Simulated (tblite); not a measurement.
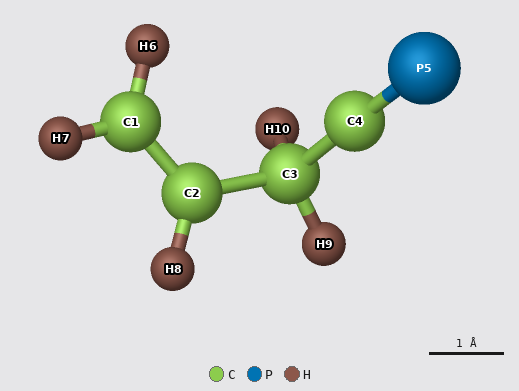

C$_{4}$H$_{5}$P, before the relaxation. Style: ball-and-stick. Shown at a tilt.

Computed with GFN2-xTB geometry optimisation, gas phase in tblite.

```xyz
10

C    -1.3206    0.6954   -0.4049
C    -0.7122   -0.1087    0.4475
C     0.5856   -0.8102    0.1063
C     1.6711    0.1701   -0.0144
P     2.8224    1.1805   -0.1138
H    -0.9179    0.8917   -1.3907
H    -2.2629    1.1770   -0.1281
H    -1.1512   -0.2954    1.4321
H     0.8346   -1.5436    0.8976
H     0.4600   -1.3522   -0.8542
```

> What does the optimiser find from here?

The energy falls by 8.48 kJ/mol in 67 geometry steps. H6 moves most after the best rigid fit: 0.90 Å. Largest moves by element: H 0.90 Å, P 0.69 Å, C 0.30 Å. Among the contacts that change: C3–C4 1.468 → 1.446 Å, C1–H7 1.094 → 1.077 Å, C4–P5 1.535 → 1.552 Å, C3–H10 1.110 → 1.095 Å. Bond angles that change, for instance: C3–C2–H8 117.9° → 115.0°. Among other motions, groups turn about C2–C3 by about 50°. The run took 0.4 s on 1 thread of Arm Neoverse N1, on a shared host.

Final geometry:

```xyz
10

C    -1.5477    0.4942   -0.4214
C    -0.5916    0.1041    0.3988
C     0.6074   -0.6953   -0.0291
C     1.8145    0.0660    0.2028
P     3.0781    0.9257    0.4717
H    -1.5349    0.2453   -1.4703
H    -2.3887    1.0731   -0.0801
H    -0.6132    0.3716    1.4468
H     0.6548   -1.6270    0.5488
H     0.5303   -0.9530   -1.0907
```

The end point in the same view:

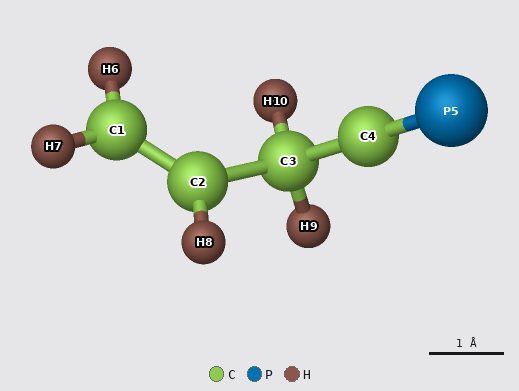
